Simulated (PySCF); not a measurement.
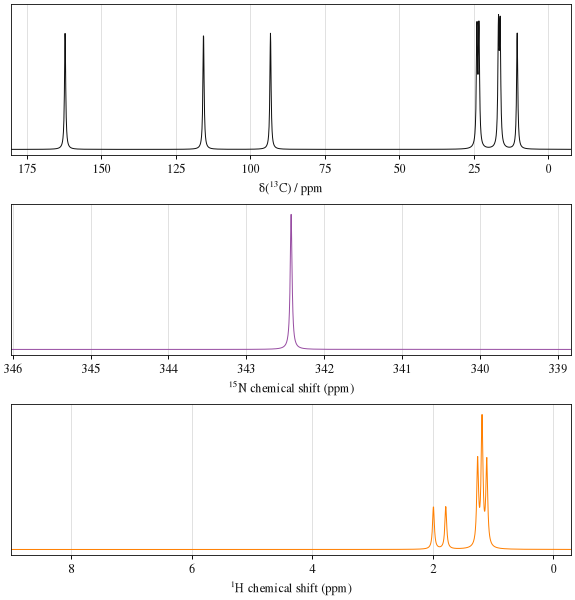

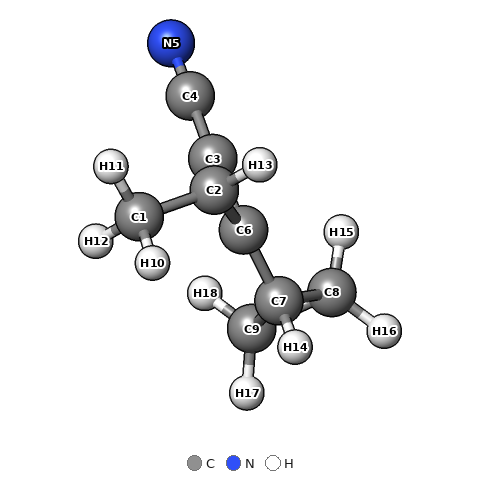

Spectrum and numbered structure of C₈H₉N, SMILES C[C@@H]1C(C#N)=C1C1CC1. GIAO shifts, ωB97X-D/pcSseg-1 with PySCF 2.14.0, at a PBE0-D3(BJ)/def2-SVP geometry (no frequency check), against TMS for ¹³C, NH₃ for ¹⁵N and TMS for ¹H computed at the same level (¹⁵N: a single molecule, while the usual scales start at liquid NH₃ or nitromethane; multiply bonded nitrogen can come out tens of ppm too deshielded). Gas phase, fully decoupled, line heights follow the number of nuclei, widths are arbitrary (no quadrupolar broadening); values of one conformer, averaged over methyl-type rotors and exact or near symmetry; other conformers aren't averaged in.

Question: Assign the ¹³C signals to the numbered atoms.

Answer:
```tsv
δ (ppm)	nuclei	atoms
162.1	1	C6
115.7	1	C4
93.2	1	C3
23.9	1	C2
23.2	1	C1
16.7	1	C9
16.1	1	C8
10.4	1	C7
```

The order of signals that lie close, as those under 2 ppm apart, is within the error of the method.

Question: Where does the ¹⁵N line lie?

Answer: At 342.4 ppm (N5).

Question: Assign the ¹H signals to the numbered atoms.

Answer:
```
δ (ppm)  nuclei          atoms
   1.99       1            H13
   1.78       1            H14
   1.26       2       H16, H17
   1.18       3  H10, H11, H12
   1.10       2       H15, H18
```

The order of signals that lie close, as those under 0.08 ppm apart, is within the error of the method.

Timing: the wB97X-D/pcSseg-1 NMR shielding run behind this (18 atoms in its input) took 63 s on one thread of Arm Neoverse N1, with a peak memory of 0.94 GiB. The host was shared, so the time is rough.
